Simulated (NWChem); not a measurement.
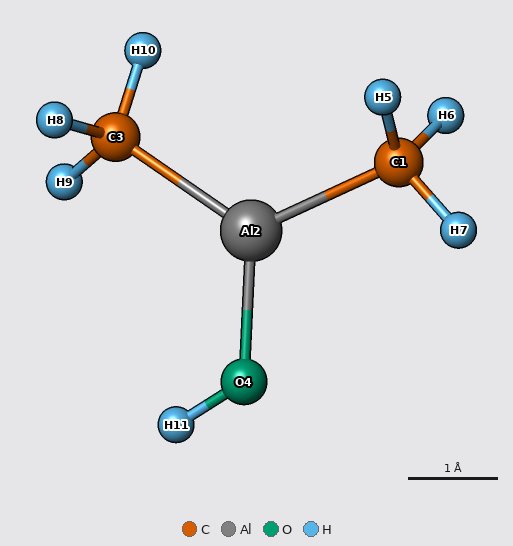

Figure 1. The structure as given in the input (ball-and-stick view, seen at a tilt; atoms are numbered from 1 in the order of the input). Sticks mark near contacts.

Run report: C$_{2}$H$_{7}$AlO, single-point calculation (part 1 of 2)

C$_{2}$H$_{7}$AlO, multiplicity 3, computed with B3LYP/6-31G*, UKS (NWChem 7.3.0).

The run did not end well. The geometry is that of the parent species in another charge or spin state. The geometry comes from this level: PBE0-D4/def2-TZVP.

### Log
```
Northwest Computational Chemistry Package (NWChem) 7.3.0
             --------------------------------------------------------

           Job information
           ---------------

    nwchem branch   = 7.3.0
    use scalapack   = T
    input           = m1.nw
    prefix          = m1.
    data base       = ./m1.db
    status          = startup
    nproc           =        1

           Memory information
           ------------------

    heap     =     72089594 doubles =      550.0 Mbytes
    stack    =     72089599 doubles =      550.0 Mbytes
    global   =    144179200 doubles =     1100.0 Mbytes (distinct from heap & stack)
    total    =    288358393 doubles =     2200.0 Mbytes
    verify   = yes
    hardfail = no

           Directory information
           ---------------------

  0 permanent = .
  0 scratch   = .

                                NWChem Input Module
                                -------------------

                                      C2H7AlO
                                      -------

 Scaling coordinates for geometry "geometry" by  1.889725989
 (inverse scale =  0.529177249)

                             Geometry "geometry" -> ""
                             -------------------------

 Output coordinates in angstroms (scale by  1.889725989 to convert to a.u.)

  No.       Tag          Charge          X              Y              Z
 ---- ---------------- ---------- -------------- -------------- --------------
    1 C                    6.0000    -0.01590000     1.51370000    -1.05570000
    2 Al                  13.0000    -0.22940000    -0.24230000    -0.24660000
    3 C                    6.0000     0.53750000    -0.75420000     1.47580000
    4 O                    8.0000    -1.13590000    -1.36990000    -1.14840000
    5 H                    1.0000     1.03780000     1.80720000    -1.10500000
    6 H                    1.0000    -0.52300000     2.28370000    -0.46420000
    7 H                    1.0000    -0.42550000     1.54820000    -2.06770000
    8 H                    1.0000     1.53040000    -1.19710000     1.33720000
    9 H                    1.0000    -0.06880000    -1.49510000     2.00450000
   10 H                    1.0000     0.66700000     0.10800000     2.13620000
   11 H                    1.0000    -1.30860000    -2.25950000    -0.84550000

      Atomic Mass
      -----------

      C                 12.000000
      Al                26.981540
      O                 15.994910
      H                  1.007825

 Effective nuclear repulsion energy (a.u.)     154.6090808753

            Nuclear Dipole moment (a.u.)
            ----------------------------
        X                 Y               Z
 ---------------- ---------------- ----------------
   -15.1754445513   -16.5477635642   -16.7749086280

            XYZ format geometry
            -------------------
    11
 geometry
 C                    -0.01590000     1.51370000    -1.05570000
 Al                   -0.22940000    -0.24230000    -0.24660000
 C                     0.53750000    -0.75420000     1.47580000
 O                    -1.13590000    -1.36990000    -1.14840000
 H                     1.03780000     1.80720000    -1.10500000
 H                    -0.52300000     2.28370000    -0.46420000
 H                    -0.42550000     1.54820000    -2.06770000
 H                     1.53040000    -1.19710000     1.33720000
 H                    -0.06880000    -1.49510000     2.00450000
 H                     0.66700000     0.10800000     2.13620000
 H                    -1.30860000    -2.25950000    -0.84550000

 ==============================================================================
                                internuclear distances
 ------------------------------------------------------------------------------
       center one      |      center two      | atomic units |  angstroms
 ------------------------------------------------------------------------------
    2 Al               |   1 C                |     3.67587  |     1.94519
    3 C                |   2 Al               |     3.69191  |     1.95367
    4 O                |   2 Al               |     3.22167  |     1.70484
    5 H                |   1 C                |     2.06910  |     1.09492
    6 H                |   1 C                |     2.07002  |     1.09541
    7 H                |   1 C                |     2.06414  |     1.09229
    8 H                |   3 C                |     2.07114  |     1.09600
    9 H                |   3 C                |     2.06669  |     1.09364
   10 H                |   3 C                |     2.06689  |     1.09375
   11 H                |   4 O                |     1.80561  |     0.95549
 ------------------------------------------------------------------------------
                         number of included internuclear distances:         10
 ==============================================================================

 ==============================================================================
                                 internuclear angles
 ------------------------------------------------------------------------------
        center 1       |       center 2       |       center 3       |  degrees
 ------------------------------------------------------------------------------
    2 Al               |   1 C                |   5 H                |   111.49
    2 Al               |   1 C                |   6 H                |   111.05
    2 Al               |   1 C                |   7 H                |   111.88
    5 H                |   1 C                |   6 H                |   106.34
    5 H                |   1 C                |   7 H                |   108.10
    6 H                |   1 C                |   7 H                |   107.73
    1 C                |   2 Al               |   3 C                |   124.07
    1 C                |   2 Al               |   4 O                |   115.81
    3 C                |   2 Al               |   4 O                |   120.12
    2 Al               |   3 C                |   8 H                |   110.49
    2 Al               |   3 C                |   9 H                |   112.71
    2 Al               |   3 C                |  10 H                |   111.85
    8 H                |   3 C                |   9 H                |   106.83
    8 H                |   3 C                |  10 H                |   106.72
    9 H                |   3 C                |  10 H                |   107.93
    2 Al               |   4 O                |  11 H                |   122.97
 ------------------------------------------------------------------------------
                            number of included internuclear angles:         16
 ==============================================================================

 Summary of "ao basis" -> "" (spherical)
 ------------------------------------------------------------------------------
       Tag                 Description            Shells   Functions and Types
 ---------------- ------------------------------  ------  ---------------------
 *                           6-31G*                   on all atoms

                                 NWChem DFT Module
                                 -----------------

                                      C2H7AlO

                      Basis "ao basis" -> "ao basis" (spherical)
                      -----
  [basis functions not shown]

 Summary of "ao basis" -> "ao basis" (spherical)
 ------------------------------------------------------------------------------
       Tag                 Description            Shells   Functions and Types
 ---------------- ------------------------------  ------  ---------------------
 C                           6-31G*                  6       14   3s2p1d
 Al                          6-31G*                  8       18   4s3p1d
 O                           6-31G*                  6       14   3s2p1d
 H                           6-31G*                  2        2   2s

 Summary of "ao basis" -> "ao basis" (spherical)
 ------------------------------------------------------------------------------
       Tag                 Description            Shells   Functions and Types
 ---------------- ------------------------------  ------  ---------------------
 C                           6-31G*                  6       14   3s2p1d
 Al                          6-31G*                  8       18   4s3p1d
 O                           6-31G*                  6       14   3s2p1d
 H                           6-31G*                  2        2   2s

  Caching 1-el integrals
  itol2e modified to match energy
  convergence criterion.
  tol_rho modified to match energy
  convergence criterion.

            General Information
            -------------------
          SCF calculation type: DFT
          Wavefunction type:  spin polarized.
          No. of atoms     :    11
          No. of electrons :    40
           Alpha electrons :    21
            Beta electrons :    19
          Charge           :     0
          Spin multiplicity:     3
          Use of symmetry is: off; symmetry adaption is: off
          Maximum number of iterations: 100
          AO basis - number of functions:    74
                     number of shells:    40
          Convergence on energy requested:  1.00D-08
          Convergence on density requested:  1.00D-05
          Convergence on gradient requested:  5.00D-04

              XC Information
              --------------
                         B3LYP Method XC Potential
                     Hartree-Fock (Exact) Exchange  0.200
                        Slater Exchange Functional  0.800 local
                    Becke 1988 Exchange Functional  0.720 non-local
              Lee-Yang-Parr Correlation Functional  0.810
                  VWN I RPA Correlation Functional  0.190 local

             Grid Information
             ----------------
          Grid used for XC integration:  xfine
          Radial quadrature: Mura-Knowles
          Angular quadrature: Lebedev.
          Tag              B.-S. Rad. Rad. Pts. Rad. Cut. Ang. Pts.
          ---              ---------- --------- --------- ---------
          C                   0.70      100          11.0      1454
          Al                  1.25      125           9.0      1454
          O                   0.60      100          11.0      1454
          H                   0.35      100          12.0      1202
          Grid pruning is: on
          Number of quadrature shells:  1125
          Spatial weights used:  Erf1
```

Time and hardware: the NWChem run behind this (11 atoms in its input) was stopped at its time limit after 4.5 min of wall time on one thread of AMD EPYC 7R32 (Zen 2). Launch command: `nwchem m1.nw > m1.out`. The host was shared, so the time is rough.
